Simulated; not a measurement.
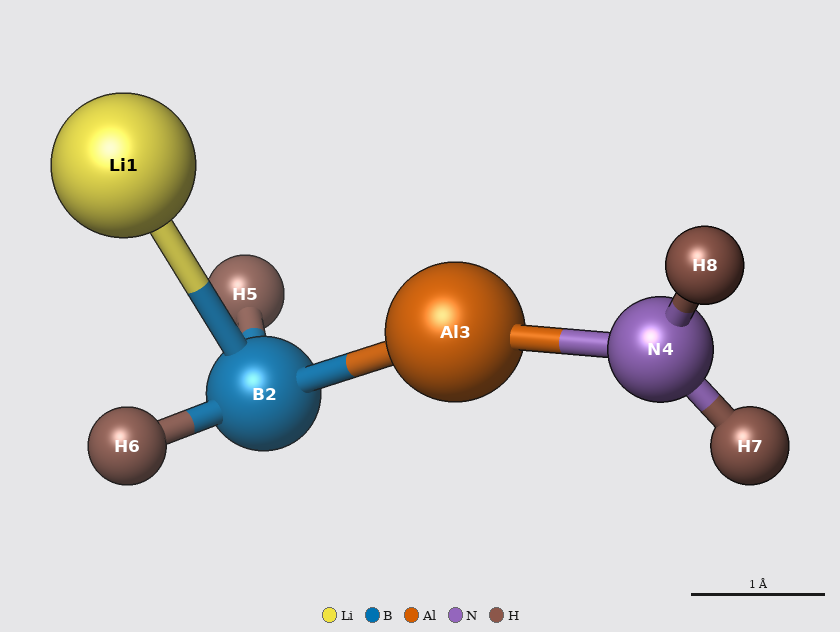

The view is orthographic, and the bar gives the scale. The computed structure is the end point of a PBE0-D4/def2-TZVP optimisation. No frequency run is at hand to confirm it as a minimum.

Write Cartesian coordinates in Å in the frame of the picture: x to the right, y up, z towards the viewer, origin at the mean of the atomic positions.

```xyz
8
AlBH4LiN
Li  -2.22   1.29  -0.33
B   -1.15  -0.43  -1.04
Al   0.30   0.03   0.21
N    1.85  -0.10   1.05
H   -1.30   0.32  -1.99
H   -2.19  -0.83  -0.53
H    2.53  -0.83   0.89
H    2.18   0.54   1.75
```

The PBE0-D4/def2-TZVP run behind this (8 atoms in its input) took 19 s of wall time on 2 threads of Arm Neoverse V2. The host was shared, so the time is rough. The program was a development build.
